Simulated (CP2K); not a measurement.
# Core excitations of vinylallene at the C K edge

The C K edge of one free molecule of vinylallene (C₅H₆), computed by linear-response time-dependent DFT in CP2K (PBE with 45 % exact exchange, aug-cc-pVDZ basis) at a relaxed geometry; the core level is corrected by the GW2X method. Each line is drawn as a Gaussian of 0.5 eV full width. Dashed lines mark the ionisation thresholds.

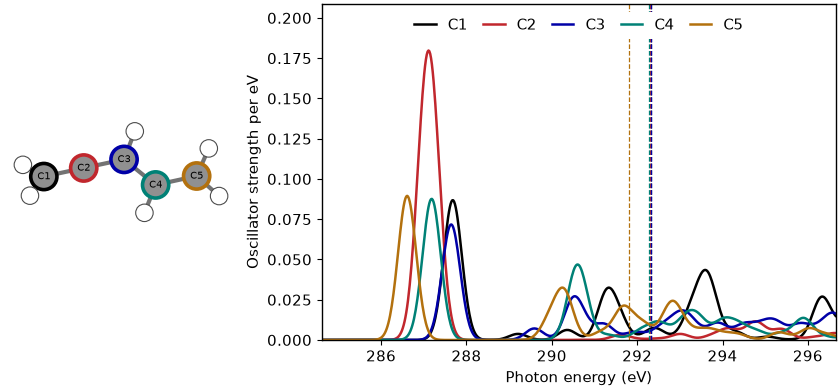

The first maxima lie at 286.6 eV for C5 (bonded to C and two H), 287.1 eV for C2 (bonded to two C), 287.2 eV for C4 (bonded to two C and H), 287.6 eV for C3 (bonded to two C and H) and 287.7 eV for C1 (bonded to C and two H). The levels of C4, C2, C1 and C3 are the deepest, with ionisation energies near 292.3 eV, against 291.8 eV for C5. Against measured spectra such C 1s lines come out up to 2.5 eV too high, by how much varies from molecule to molecule. Vibrations aren't included. Past the threshold the finite basis replaces the continuum by separate lines, which shouldn't be read one by one.

Run time: 31 s on 2 threads of Arm Neoverse V1, shared host (CP2K, core-level spectrum, PBEh(45%), all-electron, C5H6, 11 atoms, basis aug-cc-pVDZ).
